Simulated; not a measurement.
**C$_{4}$H$_{12}$OSi: density, localisation and related maps**

Input

```
crystal:
  periodic: [false, false, false]
  atoms:
    - { symbol: C, position_ang: [-2.5258, -0.4739, 0.1891] }
    - { symbol: C, position_ang: [-1.0904, -0.6052, 0.4455] }
    - { symbol: C, position_ang: [-0.3297, 0.6432, 0.015] }
    - { symbol: C, position_ang: [1.2814, 0.5893, 0.3641] }
    - { symbol: O, position_ang: [1.7017, 1.9291, 0.2966] }
    - { symbol: Si, position_ang: [2.2302, -0.6562, -0.6536] }
    - { symbol: H, position_ang: [-3.0945, -1.3247, 0.4852] }
    - { symbol: H, position_ang: [-2.7243, -0.2431, -0.8944] }
    - { symbol: H, position_ang: [-2.9745, 0.4373, 0.7796] }
    - { symbol: H, position_ang: [-0.7336, -1.4837, -0.0743] }
    - { symbol: H, position_ang: [-0.9473, -0.7955, 1.536] }
    - { symbol: H, position_ang: [-0.4125, 0.8347, -1.0284] }
    - { symbol: H, position_ang: [-0.7793, 1.5434, 0.5164] }
    - { symbol: H, position_ang: [1.2891, 0.2871, 1.433] }
    - { symbol: H, position_ang: [1.5656, 2.2527, -0.5877] }
    - { symbol: H, position_ang: [1.6974, -2.0123, -0.4651] }
    - { symbol: H, position_ang: [3.6666, -0.6306, -0.2302] }
    - { symbol: H, position_ang: [2.1422, -0.2803, -2.0749] }
basis:
  gaussian: { orbitals: "6-31G*" }
hamiltonian:
  xc: pbe0
relax:
  f_tol: 0.015
  max_steps: 40
output:
  orbitals: {}
```

Command:

```sh
dft run input.yaml --threads 2 --pin off --max-ram 3072MiB --backend cpu --events-out ev --progress --plain --runs-dir out
```

The fields are those of the run's last geometry, not of the input's.

The calculation used an electronic-structure code, RKS PBE0/6-31G*.

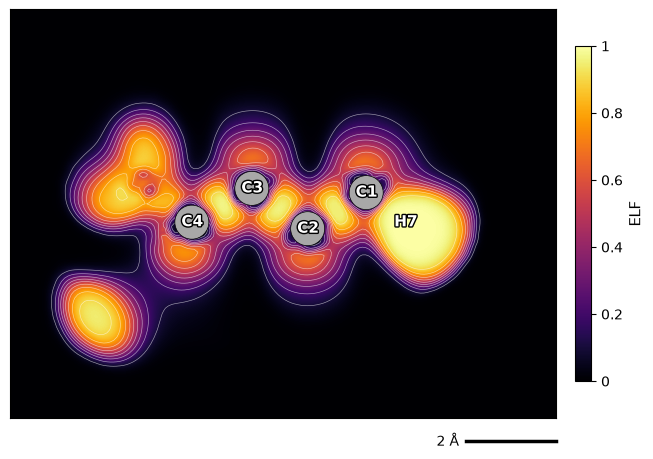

Figure 1. Electron localisation function on the plane of atoms C1, C2 and C3. Grey discs cover the atomic cores.

**Interpret the plot.**

- Atoms in the plane: C and H.
- C–C (1.52 Å): the ELF peaks at about 0.95 between the atoms: a shared electron pair.
- C–H (1.10 Å): the ELF climbs to about 1 towards the hydrogen, as it does in any bond to H: a covalent bond by its length.
- The ELF also peaks beside O5, away from the bonds: lone-pair regions.

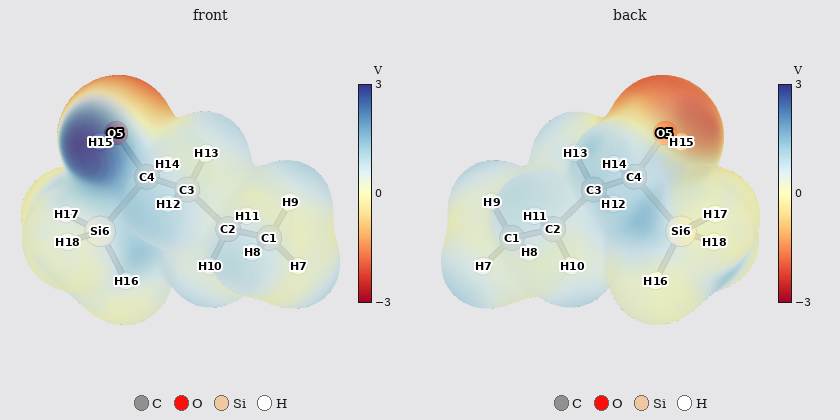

Figure 2. The molecular electrostatic potential painted on the density surface at 0.004 e/bohr³, seen from the front and from behind; red is negative and blue positive.

**Where is the surface potential most negative and most positive?**

The most negative region (about −1.8 V, or −42 kcal/mol for a unit charge) lies over O5, the most positive (about +2.9 V, or +67 kcal/mol for a unit charge) over H15. O5 is a likely acceptor of a hydrogen bond.

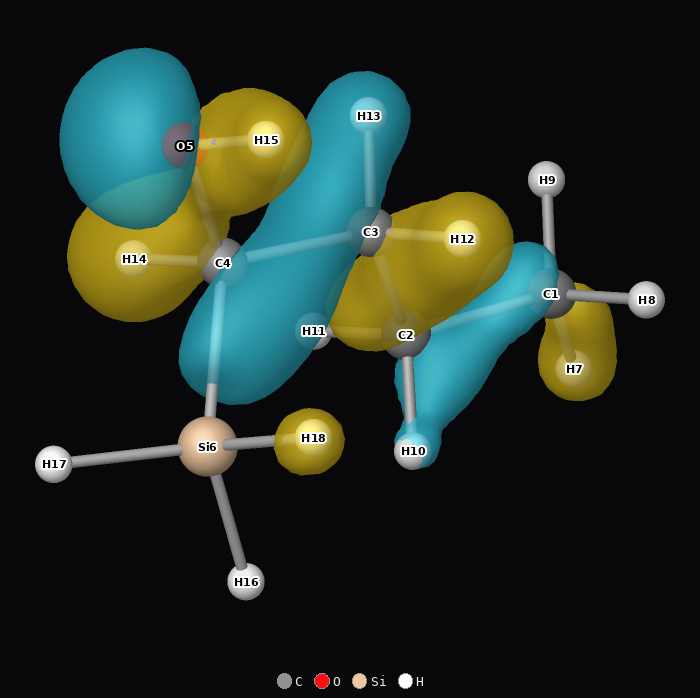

Figure 3. The HOMO−1 at ±0.15 Å⁻³ᐟ² (yellow and cyan are the two phases), seen at an oblique angle.

**Describe this orbital and give its energy.**

It lies mainly on O5 (about 30 %), C4 (about 15 %), C3 (about 15 %), C2 (about 5 %) and H14 (about 5 %). Its energy is −8.69 eV.

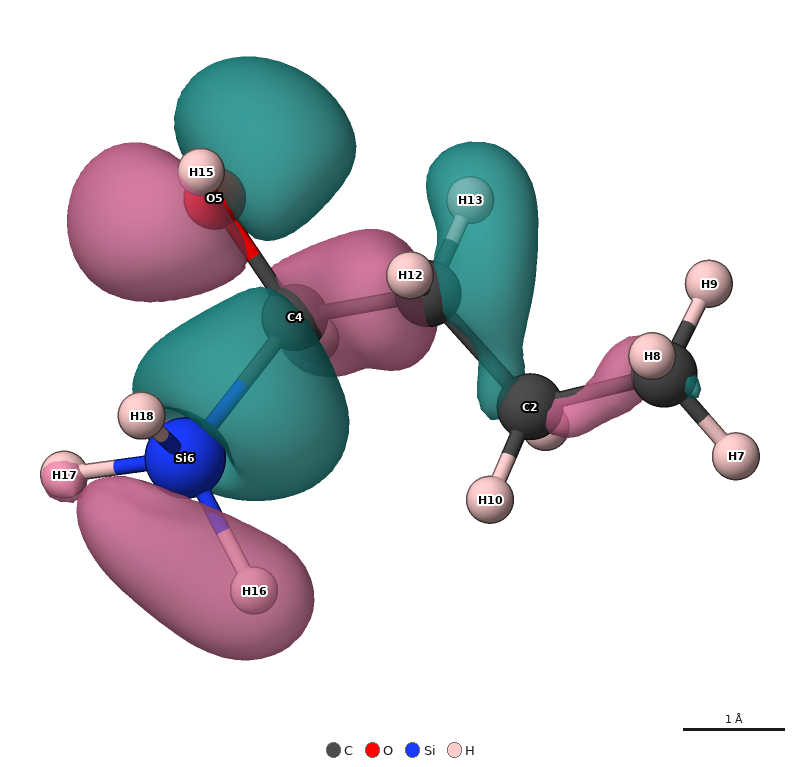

Figure 4. The HOMO at ±0.08 Å⁻³ᐟ² (teal and pink are the two phases), seen at a tilt.

**Describe this orbital and give its energy.**

Its weight (Hirshfeld) is mainly on O5 (about 45 %), C4 (about 20 %), Si6 (about 15 %) and C3 (about 5 %). Its energy is −7.12 eV.

The PBE0/6-31G* relaxation behind this (18 atoms in its input) took 1.8 min (wall time) on 2 threads of AMD EPYC 7571, with a peak memory of 0.33 GiB. The host was shared, and the program was a development build.
